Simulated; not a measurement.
## Run report: Gd, single-point calculation

System: Gd (P6₃/mmc, 4 atoms in the cell).
Method: DFT, PBEsol, all-electron LAPW, scalar-relativistic, spin-polarised.

It belongs to a series of runs on one base structure; here: dhcp relaxed under pressure, LAPW. Figures and captions count atoms from 1; the log counts them from 0 in places.

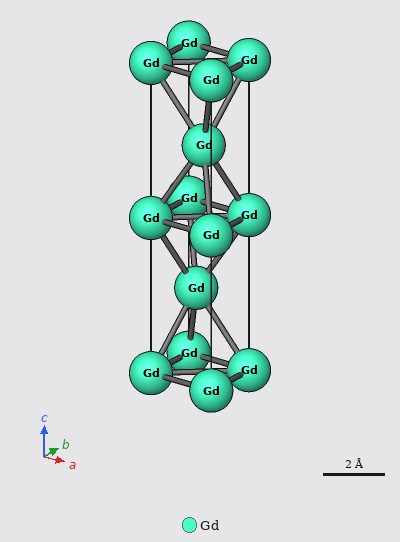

Figure 1. The structure as given in the input (ball-and-stick view of the cell of the calculation, seen slightly off an axis). An atom can appear more than once, as a periodic image. Near neighbours in the periodic cell (some may lie outside the picture): Gd has 12 Gd at 3.23 to 3.27 Å.

Input file
```yaml
crystal:
  lattice:
    - [3.2651373493, 0.0, 0.0]
    - [-1.6325686746, 2.8276918914, 0.0]
    - [0.0, 0.0, 10.5153338817]
  atoms:
    - { symbol: Gd, position: [0.0, 0.0, 0.0], spin: 7.0 }
    - { symbol: Gd, position: [0.0, 0.0, 0.5], spin: 7.0 }
    - { symbol: Gd, position: [0.3333333333, 0.6666666667, 0.25], spin: 7.0 }
    - { symbol: Gd, position: [0.6666666667, 0.3333333333, 0.75], spin: 7.0 }
magnetization:
  spin_polarized: true
kpoints:
  mp_grid: { grid: [11, 11, 3] }
scf:
  occupations: { method: fermi_dirac, width: 0.08 }
hamiltonian:
  xc: pbesol
  pseudopotentials: { kind: all_electron, lapw: { basis_error: 0.0005 } }
output:
  forces: true
  stress: true
  eigenvalues: true
  populations: true
```

Run on 2 threads of Arm Neoverse V2, 112 GiB of memory available, shared host.

Launched with:
```bash
dft run input.yaml --threads 2 --pin off --max-ram 7168MiB --backend cpu --events-out ev --progress --plain --runs-dir out
```

Output
```
Gd: projections on atomic orbitals take those of the free atom 1s2 2s2 2p6 3s2 3p6 3d10 4s2 4p6 4d10 4f7 5s2 5p6 5d1 6s2, of charge +0.00 (hamiltonian.pseudopotentials.projection_atoms)
LAPW: plane waves up to 7.545 Å⁻¹, error target 5.0e-4 eV per atom; small_component_spin mean_spin; Gd in spheres of 1.617 Å, 34 of its electrons in bands, Dirac shells [] (how accurate: hamiltonian.pseudopotentials.lapw.basis_error, Limitations)
Engine: dft, aarch64-unknown-linux-gnu
Pseudopotentials: kind: all_electron
Pseudopotential: Gd, LAPW, valence charge 34, lapw/all_electron/scalar/gaussian/Gd, Koelling and Harmon's equation, gaussian nucleus
Functional definition: PBEsol
  exchange = pbesol_x
  correlation = pbesol_c
Crystal: 4 atoms, lattice volume = 97.086 Å³
Basis set: ecut = 216.90698032794185 eV, 673 PW (Γ), exchange–correlation at level 2
Bands: 99, of which v1, the nominal top of the filled ones, is band 68 counted from 1 (67 counted from 0)
Symmetry: 24 space group operations
Space group: P63/mmc (ITA 194), of the structure as read, at distance tolerance 4.6e-5 Å
Magnetic group: BNS 194.263 (UNI 1493), of the structure as read, at distance tolerance 4.6e-5 Å
k-points: 32 of 363
Non-local potential: Gd, projectors of the file, none
Initial density: superposition of atomic densities (chi_scale 0.1, normalization cell)
Starting moments: Σ|m| = 28 μB on 4 of 4 sites
Initial wavefunctions: plane waves of lowest kinetic energy (no species holds an atomic orbital)
Functional: x = pbesol(κ = 0.804, μ = 0.12345679012345678), c = pbesol(β = 0.046)
iter 1 solved again at ethr=2.98e-5 eV; its pass at ethr=1.00e-1 eV (dr2=4.05e-2 eV) is discarded
SCF iter   1: F=—  HF=-1226355.324189 eV  |F-HF|=—  |Δ(HF+E_count)|=         —  Δρ=4.75e-3 (↑4.46e-3 ↓4.75e-3)  dr2=4.08e-2  dr2_m=8.13e-3  M=28.568 μB ∫|m|=28.568 μB  β_m=0.30  ethr=2.98e-5  ⟨swp⟩=3.2  Hψ=40307  notcnv=0
Mixer restart at iter 1: flushing history
preconditioner: auto → Kerker (q_TF=auto, 2.886 Å⁻¹)  [metal: Δε(μ)=0.018 eV  Ē_g=12.827 eV  σ=0.080 eV  W_gap=0.06  n_scr=50 (ndim 8)  ℏωp=30.1 eV  f_vac=0.000  D(μ)=4.48/eV (n_scr^D=50)]
spin=Collinear: Kerker preconditioning applied to the charge; magnetization (m = ρ↑ − ρ↓) channel mixes plain (no charge-response kernel on spin).
SCF iter   2: F=—  HF=-1226355.300416 eV  |F-HF|=—  |Δ(HF+E_count)|=   2.38e-2  Δρ=3.63e-3 (↑3.48e-3 ↓3.63e-3)  dr2=2.55e-2  dr2_m=4.82e-3  M=28.607 μB ∫|m|=28.607 μB  β_m=0.58  ethr=2.98e-5  ⟨swp⟩=2.0  Hψ=18238  notcnv=0
SCF iter   3: F=—  HF=-1226355.366203 eV  |F-HF|=—  |Δ(HF+E_count)|=   6.58e-2  Δρ=1.18e-3 (↑1.18e-3 ↓1.00e-3)  dr2=3.95e-3  dr2_m=2.01e-4  M=28.665 μB ∫|m|=28.665 μB  β_m=0.63  ethr=1.87e-5  ⟨swp⟩=2.1  Hψ=18249  notcnv=0
SCF iter   4: F=—  HF=-1226355.379761 eV  |F-HF|=—  |Δ(HF+E_count)|=         —  Δρ=7.89e-4 (↑7.89e-4 ↓6.73e-4)  dr2=2.15e-3  dr2_m=6.00e-5  M=28.659 μB ∫|m|=28.659 μB  β_m=0.82  ethr=2.91e-6  ⟨swp⟩=3.0  Hψ=18475  notcnv=0
the basis was enlarged: its passes take 2.9 MiB over the memory plan, 2 of 2 planned eigensolver slots
SCF iter   5: F=—  HF=-1226355.398582 eV  |F-HF|=—  |Δ(HF+E_count)|=   1.88e-2  Δρ=3.88e-4 (↑3.88e-4 ↓3.25e-4)  dr2=1.10e-3  dr2_m=5.77e-6  M=28.644 μB ∫|m|=28.644 μB  β_m=0.78  ethr=1.58e-6  ⟨swp⟩=2.9  Hψ=18428  notcnv=0
SCF iter   6: F=—  HF=-1226355.400933 eV  |F-HF|=—  |Δ(HF+E_count)|=   2.35e-3  Δρ=1.63e-4 (↑1.63e-4 ↓1.43e-4)  dr2=3.15e-4  dr2_m=5.37e-6  M=28.622 μB ∫|m|=28.622 μB  β_m=0.57  ethr=8.10e-7  ⟨swp⟩=2.2  Hψ=18298  notcnv=0
iter 7 solved again at ethr=5.88e-9 eV; its pass at ethr=2.32e-7 eV (dr2=8.00e-6 eV) is discarded
SCF iter   7: F=—  HF=-1226355.400765 eV  |F-HF|=—  |Δ(HF+E_count)|=   1.67e-4  Δρ=7.80e-5 (↑7.80e-5 ↓7.37e-5)  dr2=8.00e-6  dr2_m=3.55e-6  M=28.618 μB ∫|m|=28.618 μB  β_m=0.79  ethr=5.88e-9  ⟨swp⟩=2.1  Hψ=30457  notcnv=0
SCF iter   8: F=—  HF=-1226355.400898 eV  |F-HF|=—  |Δ(HF+E_count)|=   1.32e-4  Δρ=3.33e-5 (↑3.33e-5 ↓2.84e-5)  dr2=1.37e-6  dr2_m=5.77e-7  M=28.609 μB ∫|m|=28.609 μB  β_m=0.89  ethr=5.88e-9  ⟨swp⟩=3.0  Hψ=18778  notcnv=0
SCF iter   9: F=—  HF=-1226355.400910 eV  |F-HF|=—  |Δ(HF+E_count)|=   1.21e-5  Δρ=8.42e-6 (↑8.42e-6 ↓5.74e-6)  dr2=1.32e-7  dr2_m=3.34e-8  M=28.605 μB ∫|m|=28.605 μB  β_m=0.93  ethr=1.01e-9  ⟨swp⟩=3.0  Hψ=18843  notcnv=0
SCF iter  10: F=—  HF=-1226355.400911 eV  |F-HF|=—  |Δ(HF+E_count)|=   9.46e-7  Δρ=2.07e-6 (↑2.07e-6 ↓9.45e-7)  dr2=1.26e-8  dr2_m=8.99e-10  M=28.604 μB ∫|m|=28.604 μB  β_m=0.97  ethr=9.68e-11  ⟨swp⟩=2.6  Hψ=18625  notcnv=0
SCF iter  11: F=-1226355.400911 eV  HF=-1226355.400911 eV  |F-HF|=1.47e-8  |Δ(HF+E_count)|=   1.44e-8  Δρ=1.02e-6 (↑1.02e-6 ↓1.02e-6)  dr2=1.69e-9  dr2_m=5.91e-10  M=28.604 μB ∫|m|=28.604 μB  ethr=1.68e-11 (applied; sched 9.25e-12)  ⟨swp⟩=2.3  Hψ=18325  notcnv=0
SCF 1 converged in 11 iterations: F = -1226355.400911 eV  dr2 = 1.69e-9
```

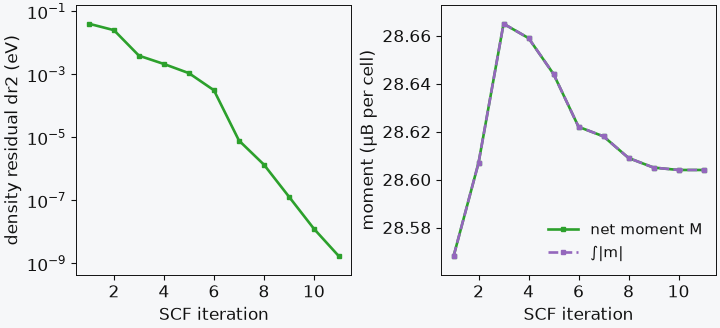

Figure 2. Convergence of the self-consistent field: density residual dr2 and magnetic moment against the SCF iteration. The residual falls at every step. The net moment stays at 28.6 μB per cell.

```
WARN: an SCF from antiferromagnetic starting moments (-7.00, -7.00, 7.00, 7.00 Bohr magnetons, atom by atom) was not made, by what the run has read of turns of its moments that order reads lower: the deck asks for what bars it, or types moments that do (magnetization.spin_polarized, in the input reference, names some of the keys), or the run goes by scf.lower_state_search: light, the default, which as a rule tries one only behind a close that has lost an order of both signs, or on which an open d or half-filled 4f shell of a PAW file has lost a moment that was set nearer to Hund's than to what is left; or, under a Hubbard U, one that names an f shell that the input leaves bare beside given moments, or a larger moment for a shell of low spin that is given one. standard, with a start from the atoms, tries one behind each close (in a relaxation, ahead of its steps or at their end). To set out from that order, type those moments (crystal.atoms[].spin; where shells were raised to Hund's moment, beside crystal.symmetry.detect: false) under scf.lower_state_search: light. The bands of the close that named these starting moments, or of the one ahead of a search that led to it (under cold or Methfessel-Paxton smearing those of the Gaussian ahead of it) read a cost of -180.94 meV for the turn to them, carried on from a small turn
SCF converged after 11 iterations
Magnetization: 28.6040 μB (82.3020 up, 53.6980 down)
Absolute magnetization: 28.6041 μB (∫|ρ↑−ρ↓|)
Spin contamination: 0.0717 ħ² per cell (⟨S²⟩ above its minimum at these occupations)
Per-site moments (μB) at R_I (Å): [(7.0962016022215835, 1.6174418387303837), (7.0962016022215835, 1.6174418387303837), (7.077071375794009, 1.6174418387303837), (7.077071375794009, 1.6174418387303837)]
Free energy (F): -1226355.400911 eV
Harris-Foulkes:  -1226355.400911 eV  (|F-HF|=1.47e-8)
Internal energy: -1226355.288162 eV  (E = F + TS)
E sigma→0 (E₀):  -1226355.344536 eV
Entropy (-TS):   -0.112749 eV (-28.187 meV/atom)
Fermi energy:    19.805489 eV
--- Per-component energies (eV) ---
  E_band       = -10308.183965
  E_kinetic    = 1332951.744902
  E_xc         = -26807.982033
  E_electrostatic = -2532499.051031  (all electrons and nuclei)
  E_smearing   = -0.112749  (= −TS)
  E_closure    = 0.000000  (closes the sum)
  E_atoms      = -1226298.433304  (free atoms, spherical and without spin; not in F)
  Σ components = -1226355.400911   (vs F -1226355.400911, Δ=0.00e0)
  Basis errors (estimates in eV, not in F): energy 1.1e-4 per atom: plane waves 8.9e-5 (4.5e-5 summed), levels above the bands 4.5e-39, relativity 2.2e-7, radial functions 2.5e-5, core shells 8.1e-8; eigenvalues (radial functions only) 5.5e-7; not estimated: angular momenta, meshes, grids; target (lapw.basis_error) 5.0e-4; muffin-tin radii Gd 1.617 Å
--- Forces (eV/Å), atoms counted from 1 ---
  atom   1  Gd    -0.00000000     0.00000000     0.00000000
  atom   2  Gd    -0.00000000     0.00000000    -0.00000000
  atom   3  Gd    -0.00000000    -0.00000000    -0.00000000
  atom   4  Gd     0.00000000     0.00000000     0.00000000
  max |Σ_I F_I| component: 6.28e-30 eV/Å
--- Stress (GPa, compression-positive) ---
       11.990082      -0.000000       0.000000
       -0.000000      11.990082       0.000000
        0.000000       0.000000      11.983222
  P = ⅓ Tr σ = 11.9878 GPa (119.878 kbar)
--- Band table (eV; the first three rows and the last of 64) ---
  k-point 0 ↑: bands = ["-251.2369", "-251.2369", "-251.2189", "-251.2189", "-251.2189", "-251.2189", "-251.1774", "-251.1774", "-251.1767", "-251.1767", "-251.1767", "-251.1767", "-122.9338", "-122.9338", "-122.9338", "-122.9338", "-122.9284", "-122.9284", "-122.9161", "-122.9161", "-122.9161", "-122.9161", "-122.8832", "-122.8832", "-122.8832", "-122.8832", "-122.8800", "-122.8800", "-122.8768", "-122.8768", "-122.8768", "-122.8768", "-24.9184", "-24.8060", "-24.7911", "-24.6752", "-3.2994", "-2.4509", "-2.4352", "-1.7378", "-1.7378", "-1.6195", "-1.6195", "-1.6157", "-1.6157", "-1.4941", "-1.4941", "-1.4617", "14.6197", "15.5379", "15.5461", "15.5795", "15.5978", "15.6413", "15.6650", "15.6729", "15.6729", "15.6781", "15.6781", "15.7234", "15.7234", "15.7436", "15.7626", "15.7626", "15.7873", "15.7873", "15.8213", "15.8213", "15.8283", "15.9065", "15.9065", "15.9179", "15.9179", "15.9203", "15.9212", "15.9483", "15.9493", "16.4938", "16.5221", "16.9426", "20.6407", "20.6643", "21.1295", "21.1295", "21.2281", "21.2281", "21.5606", "21.8433", "21.8433", "22.0282", "22.0282", "22.5830", "23.7394", "23.7394", "24.5535", "24.5535", "25.6569", "25.6569", "26.8744"]
  k-point 1 ↑: bands = ["-251.2369", "-251.2369", "-251.2189", "-251.2189", "-251.2189", "-251.2189", "-251.1774", "-251.1774", "-251.1767", "-251.1767", "-251.1767", "-251.1767", "-122.9338", "-122.9338", "-122.9338", "-122.9338", "-122.9284", "-122.9284", "-122.9161", "-122.9161", "-122.9161", "-122.9161", "-122.8832", "-122.8832", "-122.8832", "-122.8832", "-122.8800", "-122.8800", "-122.8768", "-122.8768", "-122.8768", "-122.8768", "-24.9026", "-24.8592", "-24.7369", "-24.6918", "-3.1903", "-2.8839", "-1.9715", "-1.7219", "-1.7219", "-1.6781", "-1.6781", "-1.6026", "-1.5562", "-1.5562", "-1.5109", "-1.5109", "14.9031", "15.5459", "15.5461", "15.5663", "15.5714", "15.6419", "15.6712", "15.6820", "15.6820", "15.6843", "15.6893", "15.6893", "15.7061", "15.7061", "15.7225", "15.7225", "15.7599", "15.8011", "15.8321", "15.8321", "15.8408", "15.8408", "15.8952", "15.8952", "15.9014", "15.9014", "15.9205", "15.9210", "15.9486", "15.9491", "16.9665", "16.9883", "20.8792", "21.1267", "21.2391", "21.2391", "21.3301", "21.3301", "21.3381", "21.6820", "21.6820", "21.8191", "21.8191", "22.0782", "24.0480", "24.0480", "24.4943", "24.4943", "25.8483", "25.8483", "26.4951"]
  k-point 2 ↑: bands = ["-251.2369", "-251.2369", "-251.2189", "-251.2189", "-251.2189", "-251.2189", "-251.1774", "-251.1774", "-251.1767", "-251.1767", "-251.1767", "-251.1767", "-122.9338", "-122.9338", "-122.9338", "-122.9338", "-122.9284", "-122.9284", "-122.9161", "-122.9161", "-122.9161", "-122.9161", "-122.8832", "-122.8832", "-122.8832", "-122.8832", "-122.8800", "-122.8800", "-122.8768", "-122.8768", "-122.8768", "-122.8768", "-24.9029", "-24.7946", "-24.7796", "-24.6681", "-3.2545", "-2.4658", "-2.4514", "-1.8501", "-1.7737", "-1.7024", "-1.6957", "-1.6447", "-1.6411", "-1.6100", "-1.5082", "-1.4802", "14.9109", "15.5458", "15.5570", "15.5923", "15.6128", "15.6439", "15.6630", "15.6703", "15.6706", "15.6802", "15.6821", "15.7289", "15.7301", "15.7453", "15.7607", "15.7703", "15.7720", "15.7808", "15.8058", "15.8188", "15.8349", "15.8882", "15.8969", "15.9014", "15.9030", "15.9033", "15.9170", "15.9262", "15.9306", "16.7681", "16.7862", "17.2442", "20.2597", "20.4670", "20.8679", "20.8753", "21.2574", "21.3878", "21.4406", "21.9955", "22.1164", "22.1280", "22.1417", "22.2858", "23.3238", "23.3525", "24.7935", "24.9592", "25.5821", "25.6392", "26.9439"]
  k-point 31 ↓: bands = ["-245.3539", "-245.3539", "-245.3389", "-245.3389", "-245.3389", "-245.3389", "-245.3058", "-245.3058", "-245.3040", "-245.3040", "-245.3040", "-245.3040", "-117.1149", "-117.1149", "-117.1127", "-117.1127", "-117.1127", "-117.1127", "-117.1012", "-117.1012", "-117.1012", "-117.1012", "-117.0722", "-117.0722", "-117.0719", "-117.0719", "-117.0719", "-117.0719", "-117.0699", "-117.0699", "-117.0699", "-117.0699", "-21.5676", "-21.5636", "-21.5384", "-21.5345", "-0.8506", "-0.8216", "-0.7148", "-0.6410", "-0.4189", "-0.3714", "-0.2461", "-0.1118", "0.1917", "0.3434", "0.4085", "0.4720", "18.5222", "18.6086", "19.3534", "19.4410", "19.7973", "19.8658", "19.9272", "20.1357", "20.4566", "20.5619", "20.6454", "20.6549", "20.6779", "20.6785", "20.6931", "20.6932", "20.7532", "20.7703", "20.8068", "20.8263", "20.8705", "20.8930", "20.9227", "20.9306", "21.0452", "21.0488", "21.0652", "21.0696", "21.0866", "21.1021", "21.1287", "21.1539", "21.1588", "21.2757", "21.2776", "21.3203", "22.0556", "22.1508", "22.2007", "22.5280", "23.8693", "24.0720", "25.2064", "25.5528", "27.2791", "27.5367", "27.7900", "28.0431", "29.1839", "29.9034", "30.1952"]
--- Löwdin populations: 4 sites ---
  site symbol       q [e]    m [muB]
     0     Gd     63.9850     7.1756
     1     Gd     63.9850     7.1756
     2     Gd     63.9814     7.1371
     3     Gd     63.9814     7.1371
  spilling = 0.000262 (of n_electrons = 256.000000)
```

File populations.tsv
```
# site	symbol	l	j	q_up	q_dn
# orbitals = lowdin
# n_electrons = 256.000000
# spilling = 0.000262
# projection_atom_Gd: 1s2 2s2 2p6 3s2 3p6 3d10 4s2 4p6 4d10 4f7 5s2 5p6 5d1 6s2
0	Gd	0_1S	-	0.999999	0.999999
0	Gd	0_2S	-	0.999980	0.999979
0	Gd	0_3S	-	0.999740	0.999730
0	Gd	0_4S	-	0.997229	0.997153
0	Gd	0_5S	-	0.957192	0.960416
0	Gd	0_6S	-	0.309708	0.282849
0	Gd	1_2P	-	3.000000	3.000000
0	Gd	1_3P	-	2.999993	2.999995
0	Gd	1_4P	-	2.999716	2.999652
0	Gd	1_5P	-	2.954813	2.921833
0	Gd	2_3D	-	4.999997	4.999999
0	Gd	2_4D	-	4.999917	4.999922
0	Gd	2_5D	-	1.384597	1.108565
0	Gd	3_4F	-	6.977422	0.134571
1	Gd	0_1S	-	0.999999	0.999999
1	Gd	0_2S	-	0.999980	0.999979
1	Gd	0_3S	-	0.999740	0.999730
1	Gd	0_4S	-	0.997229	0.997153
1	Gd	0_5S	-	0.957192	0.960416
1	Gd	0_6S	-	0.309708	0.282849
1	Gd	1_2P	-	3.000000	3.000000
1	Gd	1_3P	-	2.999993	2.999995
1	Gd	1_4P	-	2.999716	2.999652
1	Gd	1_5P	-	2.954813	2.921833
1	Gd	2_3D	-	4.999997	4.999999
1	Gd	2_4D	-	4.999917	4.999922
1	Gd	2_5D	-	1.384597	1.108565
1	Gd	3_4F	-	6.977422	0.134571
2	Gd	0_1S	-	0.999999	0.999999
2	Gd	0_2S	-	0.999980	0.999980
2	Gd	0_3S	-	0.999742	0.999733
2	Gd	0_4S	-	0.997244	0.997178
2	Gd	0_5S	-	0.957354	0.960870
2	Gd	0_6S	-	0.305270	0.287515
2	Gd	1_2P	-	3.000000	3.000000
2	Gd	1_3P	-	2.999993	2.999995
2	Gd	1_4P	-	2.999729	2.999661
2	Gd	1_5P	-	2.957121	2.924040
2	Gd	2_3D	-	4.999997	4.999999
2	Gd	2_4D	-	4.999916	4.999922
2	Gd	2_5D	-	1.365953	1.129692
2	Gd	3_4F	-	6.976991	0.123577
3	Gd	0_1S	-	0.999999	0.999999
3	Gd	0_2S	-	0.999980	0.999980
3	Gd	0_3S	-	0.999742	0.999733
3	Gd	0_4S	-	0.997244	0.997178
3	Gd	0_5S	-	0.957354	0.960870
3	Gd	0_6S	-	0.305270	0.287515
3	Gd	1_2P	-	3.000000	3.000000
3	Gd	1_3P	-	2.999993	2.999995
3	Gd	1_4P	-	2.999729	2.999661
3	Gd	1_5P	-	2.957121	2.924040
3	Gd	2_3D	-	4.999997	4.999999
3	Gd	2_4D	-	4.999916	4.999922
3	Gd	2_5D	-	1.365953	1.129692
3	Gd	3_4F	-	6.976991	0.123577
```

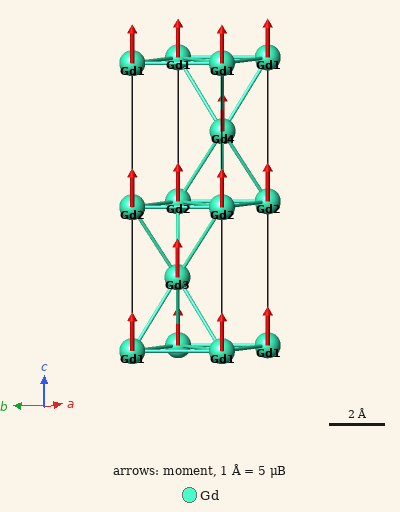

Figure 3. Magnetic moments of the sites as red arrows (ball-and-stick view of the cell of the calculation, seen at an oblique angle; atoms are numbered from 1 in the order of the input); small moments hardly show. The run is collinear, so the axis drawn is arbitrary. Site moments: Gd1, Gd2 (7.10 μB); Gd3, Gd4 (7.08 μB). They are counted near the atoms and needn't add up to the moment of the cell.

Summary

```tsv
quantity	value
outcome	converged
space group (tolerance 0.01 Å)	P6₃/mmc (194)
electrons in bands (core shells apart)	136
free energy	−1226355.4009 eV
Fermi energy	19.805 eV
net moment of the cell	28.60 μB
integrated absolute moment	28.60 μB
pressure	11.99 GPa
largest force (length of the vector)	under 0.001 eV/Å
wall time	100 s (CPU time 3.3 min)
peak memory	0.89 GiB
```

The electronic state found may not be the lowest one. The program warns: another magnetic order may lie lower. The cell is under a pressure of 12.0 GPa at this level, so it is not at its equilibrium volume.
